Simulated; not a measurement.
# InO2 (doublet): inputs that go wrong at distance In1–O2 = 2.960 Å

2 inputs are run for InO2 (doublet) as typed; the log has to tell whether the result can be used and what must change.

Method: the settings change from run to run; program: unnamed code, Gaussian basis.

28 further runs of the same task are left out: 8 for a known fault of the program, 2 for a mislabelled method, 14 that didn't finish, 4 set aside as unsound or not needed.

### Step 1. The system

The geometry derives from a PBE0/def2-TZVP stationary point (not a proven minimum). One bond is set to the value named and the two fragments are kept rigid. No spin-orbit coupling is included. Elements past krypton take def2 core potentials.

3 atoms, charge 0, spin multiplicity 2.

Atoms are counted from 1 here; the program's logs count them from 0.

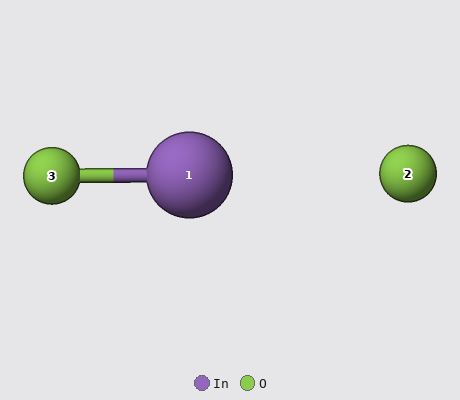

The geometry (indium purple, oxygen green); atoms are numbered from 1 in the order of the file.

As a file:

```xyz
3

In    0.0000    0.0000    0.3659
O     0.0000    0.0000   -2.5941
O     0.0000    0.0000    2.2282
```

### Step 2. Try 1

Contents of in.yaml:

```yaml
crystal:
  periodic: [false, false, false]
  atoms:
    - {symbol: In, position_ang: [0.000000, 0.000000, 0.365885]}
    - {symbol: O, position_ang: [0.000000, 0.000000, -2.594115]}
    - {symbol: O, position_ang: [0.000000, 0.000000, 2.228230]}
basis:
  gaussian: {orbitals: def2-SVP, fitting: {mean_field: def2-universal-jkfit}}
magnetization: {spin_polarized: false, initial_magnetization: 1}
correlation: {method: sc_nevpt2, electrons: outside_noble_gas, active_space: {window: {electrons: 3, orbitals: 3}, states: [{multiplicity: 2, weights: [1, 1]}], root: 2}}
```

Started as:

```sh
dft run in.yaml --threads 1 --pin off --events-out ev --progress --plain --max-ram 2393MiB
```

Output:

```text
Error: the active space averages no state 2, counted from zero
```

It took 0.03 s on 1 thread of Intel Xeon Platinum 8375C at 2.90GHz, shared host.

**Diagnosis.** The run was refused. The root asked for lies beyond the states averaged. Cure: average more states or name a lower root.

### Step 3. Try 2

Contents of in.yaml:

```yaml
crystal:
  periodic: [false, false, false]
  atoms:
    - {symbol: In, position_ang: [0.000000, 0.000000, 0.365885]}
    - {symbol: O, position_ang: [0.000000, 0.000000, -2.594115]}
    - {symbol: O, position_ang: [0.000000, 0.000000, 2.228230]}
basis:
  gaussian: {orbitals: def2-SVP}
magnetization: {spin_polarized: false, initial_magnetization: 1}
hamiltonian: {xc: pbe}
correlation: {method: fic_mrcisd_q, electrons: outside_noble_gas, active_space: {window: {electrons: 3, orbitals: 3}}}
accuracy: high
```

Same command.

Output:

```text
Error: invalid value for `correlation.active_space`: it starts from restricted Hartree–Fock orbitals; set hamiltonian.xc: hf without magnetization.spin_polarized
```

Wall time 0.03 s (1 thread of Intel Xeon Platinum 8375C at 2.90GHz, shared host).

Diagnosis: The run was refused. An active space is asked on a functional's orbitals. Cure: start from Hartree-Fock.

### Step 4. How the runs ended

```tsv
try	level	ended	cause	time
1	NEVPT2(3,3)/def2-SVP	refused	the root asked for lies beyond the states averaged	0.03 s
2	MRCISD+Q(3,3)/def2-SVP	refused	an active space is asked on a functional's orbitals	0.03 s
```

2 refused.
